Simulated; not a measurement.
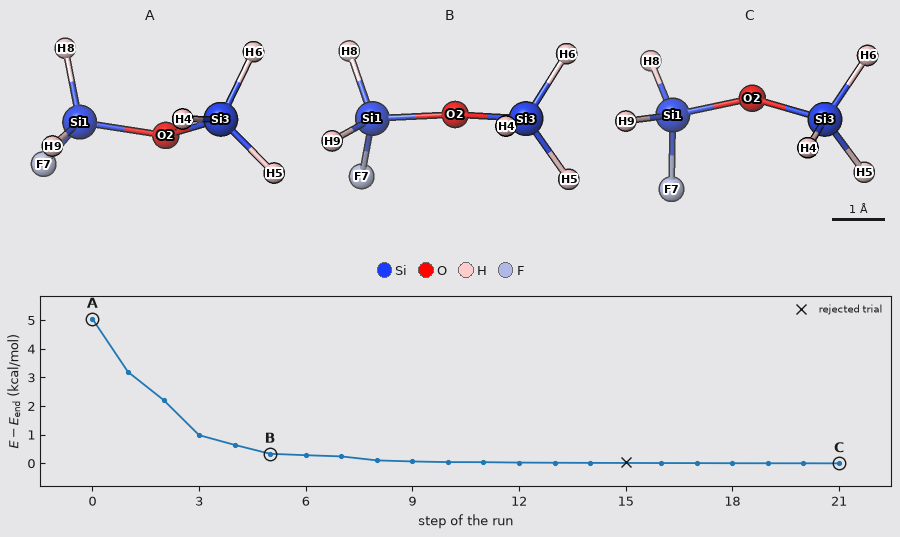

Frames of a relaxation of Si₂H₅OF, marked on the history of the run. A ball-and-stick model, seen at a tilt.

The run prepares the start of a later molecular dynamics calculation, from a guessed geometry.

The calculation used an electronic-structure code, RKS B3LYP-D4/def2-SVP.

The input:
```yaml
crystal:
  periodic: [false, false, false]
  atoms:
    - { symbol: Si, position_ang: [0.0, 0.0, 0.0] }
    - { symbol: O, position_ang: [0.0, 0.0, 1.68] }
    - { symbol: Si, position_ang: [-1.3147, -0.4067, 2.6436] }
    - { symbol: H, position_ang: [-2.239, -1.2403, 1.8804] }
    - { symbol: H, position_ang: [-0.8506, -1.1432, 3.8157] }
    - { symbol: H, position_ang: [-1.9987, 0.8095, 3.0733] }
    - { symbol: F, position_ang: [1.4994, 0.0, -0.5295] }
    - { symbol: H, position_ang: [-0.6877, 1.1914, -0.4862] }
    - { symbol: H, position_ang: [-0.6877, -1.1914, -0.4862] }
basis:
  gaussian: { orbitals: def2-SVP }
hamiltonian:
  xc: b3lyp
  dispersion: d4
relax:
  f_tol: 0.02
  max_steps: 40
```

Command:
```bash
dft run input.yaml --threads 2 --pin off --max-ram 3072MiB --backend cpu --events-out ev --progress --plain --runs-dir out
```

**What happens along the run?**

Over 20 accepted moves (21 points after the start) the energy falls by 5.05 kcal/mol. Largest force component: 1.2 eV/Å at the start, 0.0073 eV/Å at the end. The line search rejected the trial step at point 15 of the run, counted from 0. The forces were under the threshold at step 8 (counted from 0), but the run went on from there. The largest move after the best rigid fit is that of O2, 0.93 Å. Largest moves by element: O 0.93 Å, H 0.88 Å, F 0.83 Å, Si 0.19 Å. Some distances before and after: Si1–O2 1.680 → 1.640 Å, Si1–F7 1.590 → 1.623 Å, Si3–H4 1.460 → 1.492 Å, Si1–H8 1.459 → 1.481 Å. Bond angles that change, for instance: Si1–O2–Si3 125.0° → 151.8°, H8–Si1–H9 109.5° → 113.0°, F7–Si1–H9 109.5° → 107.2°. Among other motions, groups turn about Si1–O2 by about 110°, O2–Si3 by about 70°. The run took 38 s on 2 threads of Arm Neoverse V1, on a shared host, peak memory 0.17 GiB. From step 0 to 5: O2 moves most (0.61 Å), energy −4.71 kcal/mol. From step 5 to 21: F7 moves most (0.51 Å), energy −0.33 kcal/mol.

```json
{"step": "0", "E − E(0), kcal/mol": "0.00", "largest force component, eV/Å": "1.1659", "note": ""}
{"step": "1", "E − E(0), kcal/mol": "-1.85", "largest force component, eV/Å": "0.6872", "note": ""}
{"step": "2", "E − E(0), kcal/mol": "-2.83", "largest force component, eV/Å": "0.3837", "note": ""}
{"step": "3", "E − E(0), kcal/mol": "-4.06", "largest force component, eV/Å": "0.1687", "note": ""}
{"step": "4", "E − E(0), kcal/mol": "-4.40", "largest force component, eV/Å": "0.4930", "note": ""}
{"step": "5", "E − E(0), kcal/mol": "-4.71", "largest force component, eV/Å": "0.0493", "note": ""}
{"step": "6", "E − E(0), kcal/mol": "-4.76", "largest force component, eV/Å": "0.1675", "note": ""}
{"step": "7", "E − E(0), kcal/mol": "-4.81", "largest force component, eV/Å": "0.2403", "note": ""}
{"step": "8", "E − E(0), kcal/mol": "-4.94", "largest force component, eV/Å": "0.0168", "note": ""}
{"step": "9", "E − E(0), kcal/mol": "-4.98", "largest force component, eV/Å": "0.0206", "note": ""}
{"step": "10", "E − E(0), kcal/mol": "-5.01", "largest force component, eV/Å": "0.0627", "note": ""}
{"step": "11", "E − E(0), kcal/mol": "-5.01", "largest force component, eV/Å": "0.0675", "note": ""}
{"step": "12", "E − E(0), kcal/mol": "-5.02", "largest force component, eV/Å": "0.0469", "note": ""}
{"step": "13", "E − E(0), kcal/mol": "-5.03", "largest force component, eV/Å": "0.0039", "note": ""}
{"step": "14", "E − E(0), kcal/mol": "-5.03", "largest force component, eV/Å": "0.0255", "note": ""}
{"step": "15", "E − E(0), kcal/mol": "-5.01", "largest force component, eV/Å": "0.0989", "note": "rejected"}
{"step": "16", "E − E(0), kcal/mol": "-5.04", "largest force component, eV/Å": "0.0235", "note": ""}
{"step": "17", "E − E(0), kcal/mol": "-5.04", "largest force component, eV/Å": "0.0235", "note": ""}
{"step": "18", "E − E(0), kcal/mol": "-5.04", "largest force component, eV/Å": "0.0146", "note": ""}
{"step": "19", "E − E(0), kcal/mol": "-5.05", "largest force component, eV/Å": "0.0332", "note": ""}
{"step": "20", "E − E(0), kcal/mol": "-5.05", "largest force component, eV/Å": "0.0219", "note": ""}
{"step": "21", "E − E(0), kcal/mol": "-5.05", "largest force component, eV/Å": "0.0073", "note": ""}
```
